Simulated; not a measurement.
# Dielectric response of LiF (110) films, part 3 of 5

How well do thin rocksalt LiF (110) films screen a perpendicular field?

Plane-wave DFT, PBE, built-in PAW (set soft_1); PAW set soft_1 (the session's first sound run).

So far. Step 8 (Relaxing in the field, 10 atoms, field -0.05 V/Å): The dipole is -0.0229 e·Å, and the gap on the mesh 6.002 eV. Step 9 (Response with the atoms relaxed, 10 atoms, units 5): The induced dipole is that of a conductor 7.22 Å thick.

## Step 10: Relaxation, 16 atoms, units 8

This step: plane-wave DFT, PBE, built-in PAW (set soft_1); PAW set soft_1.

System of this step: LiF (110), 8 units. The cell holds 16 atoms: 8 Li and 8 F. Cell: a = 2.850 Å, b = 4.030 Å, c = 27.974 Å, α = 90.0°, β = 90.0°, γ = 90.0°. It derives from LiF (rocksalt LiF). Vacuum lies along c.

The next thickness, treated alike, so that differences show the interior and the faces cancel.

File input.yaml:

```yaml
crystal:
  lattice:
    - [2.84964033, 0.0, 0.0]
    - [0.0, 4.03, 0.0]
    - [0.0, 0.0, 27.9737411486]
  atoms:
    - { symbol: Li, position: [0.5, 0.5, 0.3217302953] }
    - { symbol: F, position: [0.5, 0.0, 0.3217302953] }
    - { symbol: Li, position: [0.0, 0.0, 0.3726644966] }
    - { symbol: F, position: [0.0, 0.5, 0.3726644966] }
    - { symbol: Li, position: [0.5, 0.5, 0.423598698] }
    - { symbol: F, position: [0.5, 0.0, 0.423598698] }
    - { symbol: Li, position: [0.0, 0.0, 0.4745328993] }
    - { symbol: F, position: [0.0, 0.5, 0.4745328993] }
    - { symbol: Li, position: [0.5, 0.5, 0.5254671007] }
    - { symbol: F, position: [0.5, 0.0, 0.5254671007] }
    - { symbol: Li, position: [0.0, 0.0, 0.576401302] }
    - { symbol: F, position: [0.0, 0.5, 0.576401302] }
    - { symbol: Li, position: [0.5, 0.5, 0.6273355034] }
    - { symbol: F, position: [0.5, 0.0, 0.6273355034] }
    - { symbol: Li, position: [0.0, 0.0, 0.6782697047] }
    - { symbol: F, position: [0.0, 0.5, 0.6782697047] }
kpoints:
  mp_grid: { grid: [10, 6, 1] }
hamiltonian:
  xc: pbe
  pseudopotentials: { kind: paw, paw: { folder: soft_1 } }
scf:
  occupations: { method: fixed }
  convergence: { dr2_threshold: 1.0e-09 }
efield:
  axis: 3
  dipole_correction: true
  ramp_position: 0.97
  ramp_width: 0.06
relax:
  f_tol: 0.003
  max_steps: 100
output:
  write_potential: true
  write_density: true
  volumetric_format: npy
```

Started as:

```console
$ dft run input.yaml --threads 4 --pin off --max-ram 8192MiB --backend cpu --events-out ev --progress --plain --runs-dir out
```

Numbers of over 12 decimals in the logs are rounded to 6 here.

The program printed:

```text
[...]
Crystal: 16 atoms, lattice volume = 321.252 Å³
Basis set: ecut = 420 eV, 6313 PW (Γ), exchange–correlation on 40×54×384 points (8 copies of the dense FFT grid, shifted against one another)
Bands: 56, of which v1, the nominal top of the filled ones, is band 40 counted from 1 (39 counted from 0)
Symmetry: 4 space group operations
k-points: 24 of 60
[...]
- { symbol: Li, position: [0.5, 0.5, 0.526758] }
    - { symbol: F, position: [0.5, 0.0, 0.525941] }
    - { symbol: Li, position: [0.0, 0.0, 0.575910] }
    - { symbol: F, position: [0.0, 0.5, 0.577193] }
    - { symbol: Li, position: [0.5, 0.5, 0.632916] }
    - { symbol: F, position: [0.5, 0.0, 0.630122] }
    - { symbol: Li, position: [0.0, 0.0, 0.674378] }
    - { symbol: F, position: [0.0, 0.5, 0.679385] }
[key lines of the parts left out:]
SCF converged after 5 iterations
Free energy (F): -8128.336383 eV
Fermi energy:    -3.584010 eV
Dipole field:    D = 0.000000 V/Å  (p = 0.000000 e·Å, saw-weighted, corrected)
Work function:   Φ+ = 7.2030 eV   Φ− = 7.2031 eV
```

Run time: 52 s. Hardware: 4 threads of Arm Neoverse V1, shared host; peak memory 0.83 GiB.

The steps of the relaxation:

```csv
step,energy less that of the first step (eV),largest force component (eV/Å)
1,0.0000,0.6589
2,-0.0800,0.3583
3,-0.1454,0.1537
4,-0.1600,0.0502
5,-0.1615,0.0030
6,-0.1615,0.0008
```

The run keeps the 4 symmetry operations that it works with, so distortions that break them were not tested.

The atoms that moved most (Å):

```csv
atom,dx,dy,dz,length
Li13,0.000,0.000,0.156,0.156
Li3,0.000,0.000,-0.156,0.156
Li15,0.000,0.000,-0.109,0.109
Li1,0.000,0.000,0.109,0.109
F14,0.000,0.000,0.078,0.078
F4,0.000,0.000,-0.078,0.078
Li9,0.000,0.000,0.036,0.036
Li7,0.000,0.000,-0.036,0.036
```

The relaxation took 6 steps and lowered the energy by 0.16 eV; the largest force on the free atoms ends at 8.1e-4 eV/Å.

The gap is 6.14 eV, with the valence edge 7.20 eV and the conduction edge 1.07 eV under the upper vacuum level.

## Step 11: Single point on the relaxed film, 16 atoms, units 8

The next thickness, treated alike, so that differences show the interior and the faces cancel.

input.yaml, the sections that differ from step 10:

```yaml
crystal:
  lattice:
    - [2.84964033, 0.0, 0.0]
    - [0.0, 4.03, 0.0]
    - [0.0, 0.0, 27.9737411486]
  atoms:
    - { symbol: Li, position: [0.5, 0.5, 0.3256222614] }
    - { symbol: F, position: [0.5, 0.0, 0.3206147574] }
    - { symbol: Li, position: [0.0, 0.0, 0.367083586] }
    - { symbol: F, position: [0.0, 0.5, 0.3698780911] }
    - { symbol: Li, position: [0.5, 0.5, 0.4240904496] }
    - { symbol: F, position: [0.5, 0.0, 0.4228070045] }
    - { symbol: Li, position: [0.0, 0.0, 0.4732417518] }
    - { symbol: F, position: [0.0, 0.5, 0.4740586664] }
    - { symbol: Li, position: [0.5, 0.5, 0.5267582482] }
    - { symbol: F, position: [0.5, 0.0, 0.5259413335] }
    - { symbol: Li, position: [0.0, 0.0, 0.5759095501] }
    - { symbol: F, position: [0.0, 0.5, 0.5771929959] }
    - { symbol: Li, position: [0.5, 0.5, 0.6329164143] }
    - { symbol: F, position: [0.5, 0.0, 0.630121909] }
    - { symbol: Li, position: [0.0, 0.0, 0.6743777382] }
    - { symbol: F, position: [0.0, 0.5, 0.6793852425] }
output:
  eigenvalues: true
  write_potential: true
  write_density: true
  volumetric_format: npy
  elf: true
# kpoints, hamiltonian, scf, efield: as in step 10
# relax: removed
```

The program printed:

```text
[...]
Crystal: 16 atoms, lattice volume = 321.252 Å³
Basis set: ecut = 420 eV, 6313 PW (Γ)
Bands: 56, of which v1, the nominal top of the filled ones, is band 40 counted from 1 (39 counted from 0)
Symmetry: 4 space group operations
k-points: 24 of 60
[...]
k-point 1: bands = [... 36 lower, -4.2460, -4.2435, -3.5950, -3.5942, 2.7899, 2.7950, 3.9828, 4.5199, ... 12 higher]
  k-point 2: bands = [... 36 lower, -4.2189, -4.2111, -3.6158, -3.6149, 3.4640, 3.4668, 4.7406, 5.2475, ... 12 higher]
  k-point 23: bands = [... 36 lower, -4.3688, -4.3675, -4.1292, -4.1284, 5.9267, 5.9270, 7.0150, 7.0154, ... 12 higher]
[key lines of the parts left out:]
SCF converged after 11 iterations
Free energy (F): -8128.336926 eV
Fermi energy:    -3.583684 eV
Dipole field:    D = -0.000014 V/Å  (p = -0.000024 e·Å, saw-weighted, corrected)
Work function:   Φ+ = 7.2029 eV   Φ− = 7.2027 eV
```

It took 17 s on 4 threads; peak memory 0.92 GiB.

The gap is 6.14 eV, with the valence edge 7.20 eV and the conduction edge 1.07 eV under the upper vacuum level.

## Step 12: Single point, 16 atoms, units 8, field 0.1 V/Å

Edit input.yaml of step 11 so:

```diff
@@ -29,3 +29,3 @@
   occupations: { method: fixed }
-  convergence: { dr2_threshold: 1.0e-09 }
+  convergence: { dr2_threshold: 1.0e-10 }
 efield:
@@ -33,6 +33,6 @@
   dipole_correction: true
-  ramp_position: 0.97
-  ramp_width: 0.06
+  ramp_position: 0.9596
+  ramp_width: 0.0807
+  amplitude: 0.1
 output:
-  eigenvalues: true
   write_potential: true
@@ -40,2 +40 @@
   volumetric_format: npy
-  elf: true
```

The program printed:

```text
[...]
Crystal: 16 atoms, lattice volume = 321.252 Å³
Basis set: ecut = 420 eV, 6313 PW (Γ)
Bands: 56, of which v1, the nominal top of the filled ones, is band 40 counted from 1 (39 counted from 0)
Symmetry: 4 space group operations
k-points: 24 of 60
[...]
k-point 0: bands = [... 36 lower, -4.1586, -4.0712, -3.8259, -3.3424, 2.1659, 2.9286, 3.3120, 4.4448, ... 12 higher]
  k-point 1: bands = [... 36 lower, -4.1970, -4.0366, -3.8368, -3.3525, 2.4038, 3.1651, 3.5655, 4.6986, ... 12 higher]
  k-point 2: bands = [... 36 lower, -4.2333, -3.9846, -3.8583, -3.3725, 3.0842, 3.8331, 4.3130, 5.4149, ... 12 higher]
  k-point 23: bands = [... 36 lower, -4.3588, -4.3347, -4.1330, -3.9127, 5.6987, 6.1413, 6.9793, 7.0361, ... 12 higher]
[key lines of the parts left out:]
SCF converged after 12 iterations
Free energy (F): -8128.338927 eV
Fermi energy:    -3.342375 eV
Dipole field:    D = 0.022553 V/Å  (p = 0.040039 e·Å, saw-weighted, corrected)
```

Elapsed: 17 s, on 4 threads; peak memory 0.89 GiB; 65 s of CPU time.

The dipole is 0.0400 e·Å, and the gap on the mesh 5.508 eV.

## Step 13: Atoms held, 16 atoms, units 8, field -0.1 V/Å

Edit input.yaml of step 12 so:

```diff
@@ -35,3 +35,3 @@
   ramp_width: 0.0807
-  amplitude: 0.1
+  amplitude: -0.1
 output:
```

The program printed:

```text
[...]
Crystal: 16 atoms, lattice volume = 321.252 Å³
Basis set: ecut = 420 eV, 6313 PW (Γ)
Bands: 56, of which v1, the nominal top of the filled ones, is band 40 counted from 1 (39 counted from 0)
Symmetry: 4 space group operations
k-points: 24 of 60
[...]
k-point 0: bands = [... 36 lower, -4.1592, -4.0722, -3.8253, -3.3434, 2.1659, 2.9280, 3.3104, 4.4454, ... 12 higher]
  k-point 1: bands = [... 36 lower, -4.1976, -4.0375, -3.8362, -3.3535, 2.4037, 3.1645, 3.5639, 4.6992, ... 12 higher]
  k-point 2: bands = [... 36 lower, -4.2341, -3.9856, -3.8576, -3.3736, 3.0842, 3.8326, 4.3113, 5.4153, ... 12 higher]
  k-point 23: bands = [... 36 lower, -4.3591, -4.3341, -4.1345, -3.9137, 5.6981, 6.1414, 6.9795, 7.0355, ... 12 higher]
[key lines of the parts left out:]
SCF converged after 12 iterations
Free energy (F): -8128.338932 eV
Fermi energy:    -3.343423 eV
Dipole field:    D = -0.022580 V/Å  (p = -0.040088 e·Å, saw-weighted, corrected)
```

Wall time 17 s (4 threads); peak memory 0.89 GiB.

The dipole is -0.0401 e·Å, and the gap on the mesh 5.509 eV.

## Step 14: Response with the atoms held, 16 atoms, units 8

This step: plane-wave DFT, PBE, built-in PAW (set soft_1); response to a field along the normal, atoms held; PAW set soft_1.

Local field over the applied field, running mean. From the potentials at -0.1 and 0.1 V/Å; running mean over 1.425 Å, taken twice. Table of local field over applied field by z:

```csv
z (Å),local field over applied field
6,0.993
8,0.739
10,0.460
12,0.485
14,0.489
16,0.486
18,0.459
20,0.746
22,0.994
```

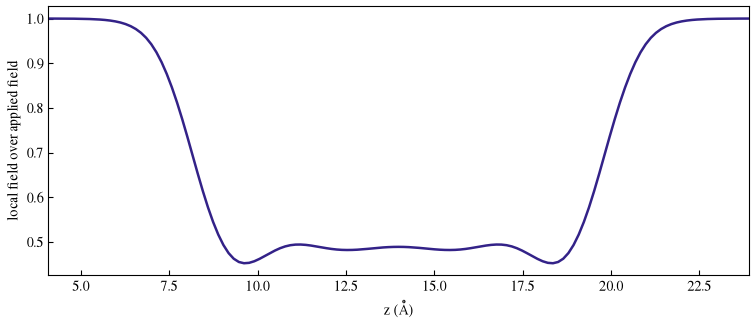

Local field over applied field against z.

The induced dipole is that of a conductor 6.31 Å thick.

## Step 15: Relaxing the film, 24 atoms, units 12

This step: plane-wave DFT, PBE, built-in PAW (set soft_1); PAW set soft_1.

System of this step: LiF (110), 12 units. The cell holds 24 atoms: 12 Li and 12 F. Its edges and angles: a = 2.850 Å, b = 4.030 Å, c = 33.673 Å, α = 90.0°, β = 90.0°, γ = 90.0°. It derives from LiF (rocksalt LiF). Vacuum lies along c.

The next thickness, treated alike, so that differences show the interior and the faces cancel.

File input.yaml:

```yaml
crystal:
  lattice:
    - [2.84964033, 0.0, 0.0]
    - [0.0, 4.03, 0.0]
    - [0.0, 0.0, 33.673021805]
  atoms:
    - { symbol: Li, position: [0.5, 0.5, 0.2672762799] }
    - { symbol: F, position: [0.5, 0.0, 0.2672762799] }
    - { symbol: Li, position: [0.0, 0.0, 0.3095896835] }
    - { symbol: F, position: [0.0, 0.5, 0.3095896835] }
    - { symbol: Li, position: [0.5, 0.5, 0.3519030872] }
    - { symbol: F, position: [0.5, 0.0, 0.3519030872] }
    - { symbol: Li, position: [0.0, 0.0, 0.3942164908] }
    - { symbol: F, position: [0.0, 0.5, 0.3942164908] }
    - { symbol: Li, position: [0.5, 0.5, 0.4365298945] }
    - { symbol: F, position: [0.5, 0.0, 0.4365298945] }
    - { symbol: Li, position: [0.0, 0.0, 0.4788432982] }
    - { symbol: F, position: [0.0, 0.5, 0.4788432982] }
    - { symbol: Li, position: [0.5, 0.5, 0.5211567018] }
    - { symbol: F, position: [0.5, 0.0, 0.5211567018] }
    - { symbol: Li, position: [0.0, 0.0, 0.5634701055] }
    - { symbol: F, position: [0.0, 0.5, 0.5634701055] }
    - { symbol: Li, position: [0.5, 0.5, 0.6057835092] }
    - { symbol: F, position: [0.5, 0.0, 0.6057835092] }
    - { symbol: Li, position: [0.0, 0.0, 0.6480969128] }
    - { symbol: F, position: [0.0, 0.5, 0.6480969128] }
    - { symbol: Li, position: [0.5, 0.5, 0.6904103165] }
    - { symbol: F, position: [0.5, 0.0, 0.6904103165] }
    - { symbol: Li, position: [0.0, 0.0, 0.7327237201] }
    - { symbol: F, position: [0.0, 0.5, 0.7327237201] }
kpoints:
  mp_grid: { grid: [10, 6, 1] }
hamiltonian:
  xc: pbe
  pseudopotentials: { kind: paw, paw: { folder: soft_1 } }
scf:
  occupations: { method: fixed }
  convergence: { dr2_threshold: 1.0e-09 }
efield:
  axis: 3
  dipole_correction: true
  ramp_position: 0.97
  ramp_width: 0.06
relax:
  f_tol: 0.003
  max_steps: 100
output:
  write_potential: true
  write_density: true
  volumetric_format: npy
```

The program printed:

```text
[...]
Crystal: 24 atoms, lattice volume = 386.703 Å³
Basis set: ecut = 420 eV, 7589 PW (Γ), exchange–correlation on 40×54×480 points (8 copies of the dense FFT grid, shifted against one another)
Bands: 84, of which v1, the nominal top of the filled ones, is band 60 counted from 1 (59 counted from 0)
Symmetry: 4 space group operations
k-points: 24 of 60
[...]
- { symbol: Li, position: [0.5, 0.5, 0.607795] }
    - { symbol: F, position: [0.5, 0.0, 0.607317] }
    - { symbol: Li, position: [0.0, 0.0, 0.648948] }
    - { symbol: F, position: [0.0, 0.5, 0.649919] }
    - { symbol: Li, position: [0.5, 0.5, 0.696161] }
    - { symbol: F, position: [0.5, 0.0, 0.693882] }
    - { symbol: Li, position: [0.0, 0.0, 0.730666] }
    - { symbol: F, position: [0.0, 0.5, 0.734802] }
[key lines of the parts left out:]
SCF converged after 5 iterations
Free energy (F): -12193.034727 eV
Fermi energy:    -2.689781 eV
Dipole field:    D = -0.000000 V/Å  (p = -0.000000 e·Å, saw-weighted, corrected)
Work function:   Φ+ = 7.1984 eV   Φ− = 7.1984 eV
```

The job ended after 1.8 min (4 threads; peak memory 1.2 GiB; 7.2 min of CPU time).

Step by step:

```csv
step,energy less that of the first step (eV),largest force component (eV/Å)
1,0.0000,0.6589
2,-0.0830,0.3581
3,-0.1517,0.1468
4,-0.1647,0.0467
5,-0.1657,0.0033
6,-0.1657,0.0006
```

The run keeps the 4 symmetry operations that it works with, so distortions that break them were not tested.

The atoms that moved most (Å):

```csv
atom,dx,dy,dz,length
Li3,0.000,0.000,-0.194,0.194
Li21,0.000,0.000,0.194,0.194
F22,0.000,0.000,0.117,0.117
F4,0.000,0.000,-0.117,0.117
F24,0.000,0.000,0.070,0.070
F2,0.000,0.000,-0.070,0.070
Li1,0.000,0.000,0.069,0.069
Li23,0.000,0.000,-0.069,0.069
```

The relaxed structure:

```cif
data_structure
_symmetry_space_group_name_H-M 'P 1'
_symmetry_Int_Tables_number 1
_cell_length_a 2.8496
_cell_length_b 4.0300
_cell_length_c 33.6730
_cell_angle_alpha 90.000
_cell_angle_beta 90.000
_cell_angle_gamma 90.000
_cell_volume 386.70
loop_
_atom_site_label
_atom_site_type_symbol
_atom_site_fract_x
_atom_site_fract_y
_atom_site_fract_z
_atom_site_occupancy
Li1 Li 0.50000 0.50000 0.26933 1
F2 F 0.50000 0.00000 0.26520 1
Li3 Li 0.00000 0.00000 0.30384 1
F4 F 0.00000 0.50000 0.30612 1
Li5 Li 0.50000 0.50000 0.35105 1
F6 F 0.50000 0.00000 0.35008 1
Li7 Li 0.00000 0.00000 0.39220 1
F8 F 0.00000 0.50000 0.39268 1
Li9 Li 0.50000 0.50000 0.43591 1
F10 F 0.50000 0.00000 0.43568 1
Li11 Li 0.00000 0.00000 0.47840 1
F12 F 0.00000 0.50000 0.47855 1
Li13 Li 0.50000 0.50000 0.52160 1
F14 F 0.50000 0.00000 0.52145 1
Li15 Li 0.00000 0.00000 0.56409 1
F16 F 0.00000 0.50000 0.56432 1
Li17 Li 0.50000 0.50000 0.60780 1
F18 F 0.50000 0.00000 0.60732 1
Li19 Li 0.00000 0.00000 0.64895 1
F20 F 0.00000 0.50000 0.64992 1
Li21 Li 0.50000 0.50000 0.69616 1
F22 F 0.50000 0.00000 0.69388 1
Li23 Li 0.00000 0.00000 0.73067 1
F24 F 0.00000 0.50000 0.73480 1
```

Running mean over 1.425 Å of the planar mean; the ramp of the sawtooth is left out. The electron's electrostatic potential energy less the highest filled level by z:

```csv
z (Å),electron's electrostatic potential energy less the highest filled level (eV)
4,7.20
6,7.20
8,5.33
10,-0.826
12,-0.146
14,0.0507
16,-0.140
18,-0.103
20,-0.00155
22,0.0228
24,-1.11
26,6.63
28,7.20
30,7.20
```

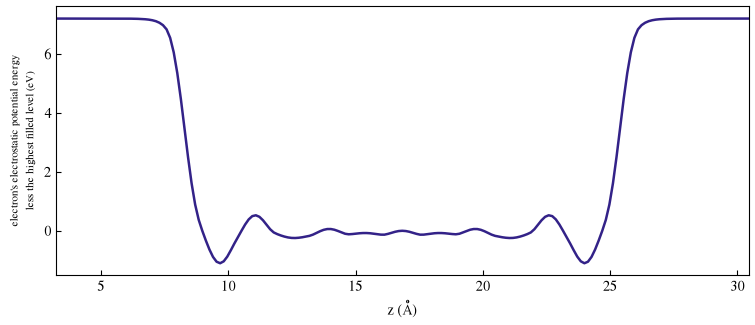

Electron's electrostatic potential energy less the highest filled level, plotted against z.

The relaxation took 6 steps and lowered the energy by 0.17 eV; the largest force on the free atoms ends at 5.6e-4 eV/Å.

The gap is 6.13 eV, with the valence edge 7.20 eV and the conduction edge 1.06 eV under the upper vacuum level.

## Step 16: The series together

Times are for 4 threads of Arm Neoverse V1, shared host. The series side by side:

```csv
no.,units,gap by band count (eV),"ionisation energy, upper face (eV)","electron affinity, upper face (eV)",time,memory (GiB)
1,5,6.058,7.143,1.085,23 s,0.59
2,8,6.137,7.203,1.066,52 s,0.83
3,12,6.134,7.198,1.064,1.8 min,1.2
```

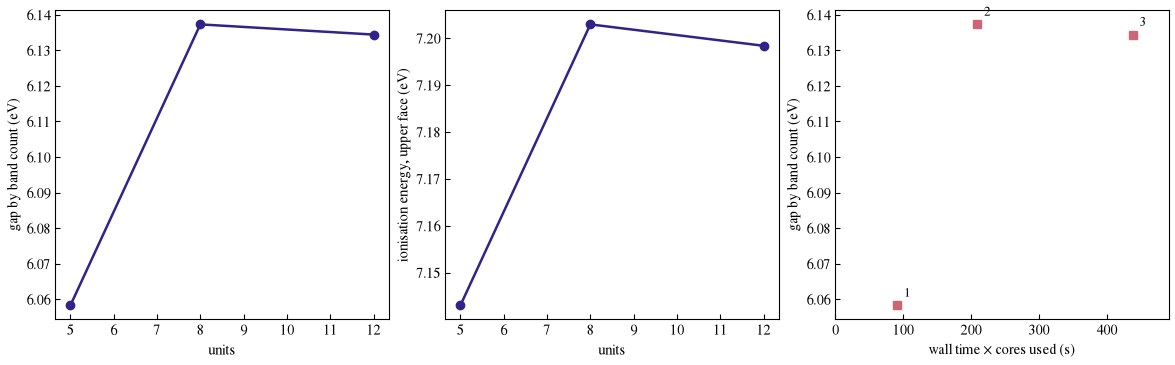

The series as plots; the last panel sets the first result against cost, with the runs numbered as in the table.

The valence density, planar mean (5) oscillates, so the rows of the table below give means over windows of 1.41 Å about each position, cut where the curve ends. Its maxima inside the range that stand out by 2 % of the span (Å: e/Å³): 9.0: 1.08, 10.4: 1.11, 11.8: 1.11, 13.3: 1.11, 14.7: 1.08. Its minima: 9.8: 0.285, 11.1: 0.209, 12.6: 0.209, 13.9: 0.285.

The runs together. Table of valence density, planar mean by z; means over each step:

```csv
z (Å),5 (e/Å³),8 (e/Å³),12 (e/Å³)
4.93,3.6e-6,3.9e-6,4.4e-6
6.34,3.1e-4,3.4e-4,3.9e-4
7.75,0.0406,0.0465,0.0546
9.16,0.616,0.623,0.626
10.57,0.607,0.601,0.596
11.98,0.605,0.611,0.610
13.39,0.623,0.609,0.613
14.80,0.581,0.612,0.609
16.21,0.0146,0.607,0.615
17.62,1.3e-4,0.619,0.609
19.03,1.6e-6,0.593,0.612
20.44,0,0.0198,0.611
21.85,0,1.7e-4,0.609
23.26,0,2.7e-6,0.627
```

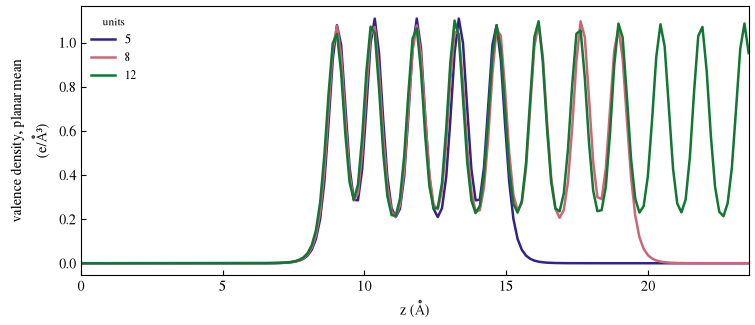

Valence density, planar mean against z.

(Part 3 of 5 ends here.)

[Logs are printed without paths, hosts, clocks, repeated set-up lines and the standing remarks that a program may print on its own settings, such as how far it seeks lower states.]

[Hosts, paths, dates, database ids (printed as entryN), source tags and the programs' standing remarks are cut or masked in the printed files.]

[Maps of the electrostatic potential energy from the program leave out the sawtooth potential of an applied field or a dipole correction, so their vacuum need not be flat; planar profiles and work functions include it.]
